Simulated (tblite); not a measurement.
## C₇H₁₄F₂Si: geometry relaxation (part 1 of 2)

The run: geometry relaxation of C₇H₁₄F₂Si. Method and program: GFN2-xTB geometry optimisation, gas phase (tblite 0.8.0).

It belongs to a series of runs on one base structure; here: SiH2 inserted into a C-C bond.

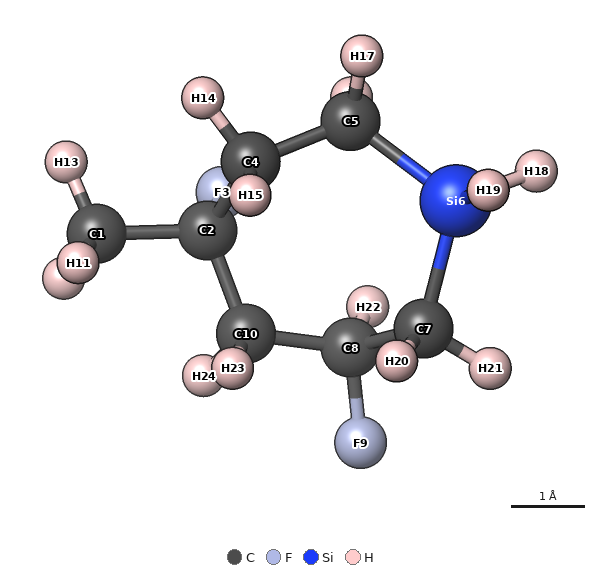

The input geometry (ball-and-stick view, seen at a tilt; atoms are numbered from 1 in the order of the input).

**Input**
```
{"job": {"kind": "relax", "xc": "GFN2-xTB", "basis": "xTB"}, "charge": 0, "multiplicity": 1}
C      2.715700    -0.408800    -0.111000
C      1.197100    -0.265200    -0.386300
F      1.018300    -0.595100    -1.686700
C      0.446600    -1.290900     0.480800
C     -0.964500    -1.655300     0.016000
Si    -2.331500    -0.456300     0.404200
C     -1.694600     1.285500     0.383300
C     -0.597400     1.593500    -0.626000
F     -0.590300     2.952300    -0.764600
C      0.800800     1.197500    -0.182800
H      2.951900    -0.176300     0.929200
H      3.275900     0.259300    -0.761000
H      3.045900    -1.420300    -0.324200
H      1.018600    -2.240100     0.456000
H      0.440300    -0.971400     1.541600
H     -0.947800    -1.827100    -1.061100
H     -1.241600    -2.611100     0.461800
H     -3.424700    -0.624100    -0.578400
H     -2.871900    -0.751100     1.760600
H     -1.336900     1.558400     1.394700
H     -2.547800     1.956400     0.199600
H     -0.833600     1.187000    -1.620800
H      0.974500     1.514300     0.866200
H      1.485300     1.808900    -0.783600
```

The first line tells a small driver script what to run in tblite; the rest is the geometry in Å.

Hardware: 1 CPU thread, shared host.

Launch command:
```bash
OMP_NUM_THREADS=1 python <driver script> task.json out
```

**Output**
```
step      E/eV     max force
  0    -906.99534    1.607
  1    -907.09264    0.479
  2    -907.10874    0.234
  3    -907.11859    0.212
  4    -907.12720    0.236
  5    -907.13300    0.197
  6    -907.13667    0.125
  7    -907.13939    0.113
  8    -907.14179    0.151
  9    -907.14394    0.139
 10    -907.14566    0.087
 11    -907.14677    0.059
 12    -907.14751    0.051
 13    -907.14815    0.065
 14    -907.14876    0.060
 15    -907.14935    0.053
 16    -907.14992    0.058
 17    -907.15048    0.059
 18    -907.15096    0.056
 19    -907.15133    0.043
 20    -907.15161    0.031
 21    -907.15185    0.031
 22    -907.15210    0.034
 23    -907.15234    0.037
 24    -907.15253    0.023
 25    -907.15268    0.026
 26    -907.15280    0.027
 27    -907.15293    0.026
 28    -907.15307    0.024
 29    -907.15321    0.024
 30    -907.15334    0.025
 31    -907.15346    0.025
 32    -907.15357    0.021
 33    -907.15366    0.017
 34    -907.15375    0.018
 35    -907.15383    0.021
 36    -907.15391    0.020
 37    -907.15398    0.016
 38    -907.15404    0.019
 39    -907.15408    0.017
 40    -907.15413    0.012
 41    -907.15417    0.013
 42    -907.15420    0.013
 43    -907.15424    0.014
 44    -907.15427    0.013
 45    -907.15432    0.015
 46    -907.15439    0.019
 47    -907.15446    0.019
 48    -907.15453    0.019
 49    -907.15459    0.019
 50    -907.15466    0.018
 51    -907.15472    0.018
 52    -907.15479    0.018
 53    -907.15485    0.018
 54    -907.15494    0.021
 55    -907.15506    0.028
 56    -907.15523    0.032
 57    -907.15546    0.033
 58    -907.15574    0.042
 59    -907.15608    0.048
 60    -907.15649    0.048
 61    -907.15690    0.043
 62    -907.15728    0.048
 63    -907.15764    0.055
 64    -907.15805    0.046
 65    -907.15850    0.050
 66    -907.15891    0.052
 67    -907.15885    0.081
 68    -907.15947    0.048
 69    -907.15973    0.040
 70    -907.16089    0.038
 71    -907.16141    0.060
 72    -907.16209    0.079
 73    -907.16314    0.062
 74    -907.16399    0.079
 75    -907.16509    0.077
 76    -907.16594    0.074
 77    -907.16701    0.050
 78    -907.16795    0.055
 79    -907.16893    0.053
 80    -907.16980    0.057
 81    -907.17046    0.069
 82    -907.17117    0.084
 83    -907.17212    0.074
 84    -907.17361    0.068
 85    -907.17454    0.053
 86    -907.17546    0.059
 87    -907.17666    0.065
 88    -907.17740    0.053
 89    -907.17832    0.064
 90    -907.17898    0.062
 91    -907.17958    0.061
 92    -907.18028    0.056
 93    -907.18081    0.061
 94    -907.18133    0.055
 95    -907.18183    0.057
 96    -907.18225    0.049
 97    -907.18254    0.034
 98    -907.18280    0.030
 99    -907.18298    0.035
100    -907.18313    0.026
101    -907.18327    0.021
102    -907.18341    0.023
103    -907.18356    0.030
104    -907.18373    0.030
105    -907.18393    0.037
106    -907.18416    0.041
107    -907.18442    0.034
108    -907.18466    0.032
109    -907.18487    0.026
110    -907.18507    0.027
111    -907.18527    0.024
112    -907.18545    0.027
113    -907.18557    0.020
114    -907.18564    0.013
115    -907.18567    0.014
116    -907.18571    0.014
117    -907.18574    0.014
118    -907.18577    0.017
119    -907.18582    0.014
120    -907.18587    0.013
121    -907.18592    0.012
122    -907.18596    0.012
123    -907.18598    0.011
124    -907.18600    0.010
125    -907.18602    0.010
126    -907.18603    0.009
```

**Trajectory as extended XYZ (Å, eV, eV/Å), 9 of the 127 frames kept, from step=0 to step=126**
```
24
Properties=species:S:1:pos:R:3:forces:R:3 step=0 energy=-906.99534
C     2.7157   -0.4088   -0.1110   -0.1440   0.1670   0.1270
C     1.1971   -0.2652   -0.3863    0.7000  -0.0730   1.4450
F     1.0183   -0.5951   -1.6867   -0.3010  -0.1810  -1.1840
C     0.4466   -1.2909    0.4808    0.1100  -0.5510   0.5500
C    -0.9645   -1.6553    0.0160    0.3440  -0.4100  -0.3020
Si   -2.3315   -0.4563    0.4042   -1.1980  -0.4080   0.3570
C    -1.6946    1.2855    0.3833    0.0620   0.8660   0.5730
C    -0.5974    1.5935   -0.6260   -0.4860  -0.4920   0.3250
F    -0.5903    2.9523   -0.7646    0.1280   0.8900  -0.3280
C     0.8008    1.1975   -0.1828    0.3660   0.2820   0.2890
H     2.9519   -0.1763    0.9292   -0.1130  -0.0130  -0.1860
H     3.2759    0.2593   -0.7610   -0.0330   0.0630   0.0210
H     3.0459   -1.4203   -0.3242   -0.0750  -0.0930  -0.0090
H     1.0186   -2.2401    0.4560   -0.0120   0.4410  -0.0410
H     0.4403   -0.9714    1.5416   -0.0060   0.0410  -0.5490
H    -0.9478   -1.8271   -1.0611    0.1490  -0.0650  -0.0270
H    -1.2416   -2.6111    0.4618    0.1330  -0.0780  -0.0150
H    -3.4247   -0.6241   -0.5784    0.1430   0.0170   0.1090
H    -2.8719   -0.7511    1.7606    0.1050   0.1080  -0.2580
H    -1.3369    1.5584    1.3947   -0.0280  -0.0140  -0.4190
H    -2.5478    1.9564    0.1996    0.3180  -0.0730  -0.0900
H    -0.8336    1.1870   -1.6208    0.0610   0.0070   0.0920
H     0.9745    1.5143    0.8662   -0.2150  -0.3500  -0.4170
H     1.4853    1.8089   -0.7836   -0.0060  -0.0790  -0.0650
24
Properties=species:S:1:pos:R:3:forces:R:3 step=16 energy=-907.14992
C     2.7046   -0.4076   -0.1160   -0.0170   0.0020  -0.0040
C     1.1998   -0.2783   -0.3684    0.0090  -0.0140  -0.0010
F     0.9877   -0.5915   -1.7121   -0.0070  -0.0190  -0.0350
C     0.4513   -1.3108    0.4894    0.0030   0.0050   0.0010
C    -0.9470   -1.6871   -0.0088   -0.0040   0.0200   0.0090
Si   -2.3406   -0.4635    0.4135   -0.0520   0.0090   0.0230
C    -1.6989    1.3270    0.4193    0.0070  -0.0090   0.0070
C    -0.6101    1.5934   -0.6024    0.0030  -0.0080  -0.0110
F    -0.5609    2.9691   -0.8269   -0.0110   0.0260  -0.0220
C     0.7967    1.1861   -0.1715    0.0170  -0.0020   0.0310
H     2.9212   -0.1753    0.9233    0.0280  -0.0170  -0.0300
H     3.2547    0.2764   -0.7588   -0.0030  -0.0210   0.0220
H     3.0326   -1.4225   -0.3320    0.0060   0.0390  -0.0010
H     1.0598   -2.2202    0.4913   -0.0070   0.0180   0.0190
H     0.4117   -0.9400    1.5150   -0.0090  -0.0020  -0.0120
H    -0.8989   -1.8471   -1.0865    0.0130   0.0060   0.0060
H    -1.2029   -2.6552    0.4254   -0.0090   0.0030  -0.0170
H    -3.4179   -0.6154   -0.5707    0.0140   0.0120  -0.0220
H    -2.8723   -0.7371    1.7563    0.0330  -0.0090   0.0110
H    -1.3327    1.6127    1.4068    0.0000   0.0080   0.0030
H    -2.5286    2.0005    0.1966    0.0090  -0.0230   0.0010
H    -0.8541    1.1591   -1.5780   -0.0050  -0.0210  -0.0300
H     0.9498    1.4553    0.8739   -0.0130   0.0010   0.0570
H     1.4831    1.7919   -0.7709   -0.0050  -0.0020  -0.0040
24
Properties=species:S:1:pos:R:3:forces:R:3 step=32 energy=-907.15357
C     2.7063   -0.4103   -0.1243    0.0020   0.0000  -0.0040
C     1.2003   -0.2784   -0.3638    0.0160  -0.0020   0.0030
F     0.9837   -0.5899   -1.7083   -0.0080   0.0080  -0.0030
C     0.4469   -1.3050    0.4968    0.0120   0.0120   0.0050
C    -0.9474   -1.6790   -0.0145    0.0140  -0.0040  -0.0040
Si   -2.3418   -0.4612    0.4204   -0.0050   0.0020   0.0020
C    -1.6998    1.3287    0.4175    0.0060   0.0050   0.0060
C    -0.6104    1.5819   -0.6073    0.0060  -0.0060   0.0010
F    -0.5676    2.9528   -0.8612   -0.0030   0.0020  -0.0130
C     0.7937    1.1844   -0.1561    0.0070  -0.0110   0.0030
H     2.9404   -0.1935    0.9141   -0.0070  -0.0080  -0.0100
H     3.2491    0.2820   -0.7637    0.0040  -0.0070   0.0070
H     3.0332   -1.4206   -0.3600   -0.0010   0.0100   0.0020
H     1.0552   -2.2138    0.5201   -0.0080   0.0120  -0.0070
H     0.3937   -0.9212    1.5165    0.0030  -0.0040   0.0090
H    -0.8918   -1.8225   -1.0936    0.0040   0.0010  -0.0120
H    -1.2030   -2.6548    0.4010   -0.0170  -0.0050   0.0000
H    -3.4127   -0.5973   -0.5720   -0.0160  -0.0120   0.0060
H    -2.8433   -0.7509    1.7705   -0.0060   0.0060   0.0030
H    -1.3316    1.6227    1.4016   -0.0060   0.0090   0.0100
H    -2.5278    2.0019    0.1898   -0.0040  -0.0120  -0.0030
H    -0.8481    1.1245   -1.5748    0.0070   0.0050  -0.0070
H     0.9258    1.4392    0.8972    0.0030   0.0020  -0.0050
H     1.4855    1.8003   -0.7383   -0.0040  -0.0020   0.0090
24
Properties=species:S:1:pos:R:3:forces:R:3 step=47 energy=-907.15446
C     2.7090   -0.4141   -0.1274   -0.0030   0.0000  -0.0010
C     1.2034   -0.2750   -0.3622   -0.0060   0.0090   0.0160
F     0.9808   -0.5777   -1.7079    0.0100  -0.0030   0.0080
C     0.4473   -1.3012    0.4966   -0.0010  -0.0090   0.0000
C    -0.9466   -1.6727   -0.0188    0.0010  -0.0010   0.0020
Si   -2.3439   -0.4620    0.4277    0.0040   0.0120   0.0020
C    -1.7035    1.3292    0.4111    0.0040   0.0050   0.0010
C    -0.6065    1.5771   -0.6079   -0.0050  -0.0070   0.0020
F    -0.5700    2.9455   -0.8768    0.0100  -0.0130  -0.0020
C     0.7965    1.1861   -0.1457   -0.0030   0.0130  -0.0030
H     2.9458   -0.2126    0.9131   -0.0080   0.0010   0.0000
H     3.2545    0.2833   -0.7583    0.0030   0.0020   0.0000
H     3.0309   -1.4225   -0.3759    0.0040  -0.0050  -0.0040
H     1.0534   -2.2110    0.5176    0.0030  -0.0040   0.0020
H     0.3938   -0.9201    1.5177    0.0030  -0.0070  -0.0090
H    -0.8888   -1.8050   -1.0996   -0.0080  -0.0030   0.0040
H    -1.2043   -2.6523    0.3869    0.0020  -0.0020  -0.0050
H    -3.4286   -0.6150   -0.5478   -0.0020   0.0000   0.0020
H    -2.8364   -0.7424    1.7833    0.0080  -0.0030   0.0040
H    -1.3444    1.6347    1.3955   -0.0140   0.0050  -0.0020
H    -2.5329    1.9960    0.1691    0.0070  -0.0040   0.0020
H    -0.8348    1.1076   -1.5720    0.0000   0.0160  -0.0060
H     0.9235    1.4370    0.9090   -0.0130  -0.0100   0.0000
H     1.4902    1.8067   -0.7197    0.0030   0.0080  -0.0100
```

The GFN2-xTB geometry optimisation behind this (24 atoms in its input) took 2.2 s of wall time on one thread of Arm Neoverse N1, with a peak memory of 0.18 GiB. The machine was shared with other jobs.
